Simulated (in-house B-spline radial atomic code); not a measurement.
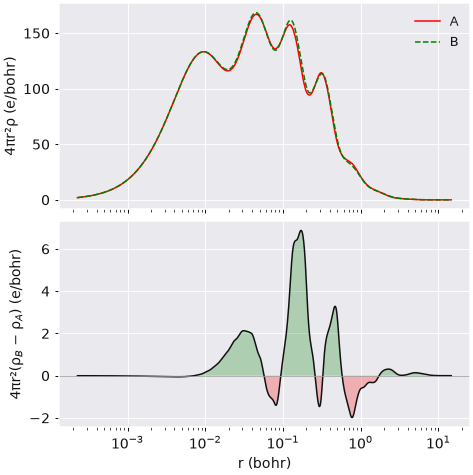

Two charge states of radium were computed: Ra²⁺ in [Ne] 3s2 3p5 3d10 4s2 4p6 4d10 4f13 5s2 5p6 5d10 6s2 6p6 7s2 (3p1/2: 2, 3p3/2: 3, 4f5/2: 5, 4f7/2: 8); Ra⁺ in [Xe] 4f14 5d9 6s2 6p6 7s2 (5d3/2: 3, 5d5/2: 6). All numbers are computed, not measured: Dirac-Hartree-Fock, average of configuration, Fermi nucleus, basis-set limit (an in-house B-spline radial code).

The plot shows both radial densities and the radial density of run B less that of run A; on the logarithmic r axis, areas aren't charges.

Q: Which run is A and which is B? Where does the charge move?

Answer: A is Ra²⁺ in [Ne] 3s2 3p5 3d10 4s2 4p6 4d10 4f13 5s2 5p6 5d10 6s2 6p6 7s2 (3p1/2: 2, 3p3/2: 3, 4f5/2: 5, 4f7/2: 8); B is Ra⁺ in [Xe] 4f14 5d9 6s2 6p6 7s2 (5d3/2: 3, 5d5/2: 6). B holds 1.9 electrons more than A where the difference is positive (most at r = 0.17 bohr) and 0.86 electrons fewer where it is negative (most at r = 0.77 bohr), a net change of +1. The energy of B less that of A is −4066 eV.

Time and hardware: of two timed runs behind this, the shorter needed 2.7 s of wall time and the longer 2.9 s, on one thread (processor not recorded).
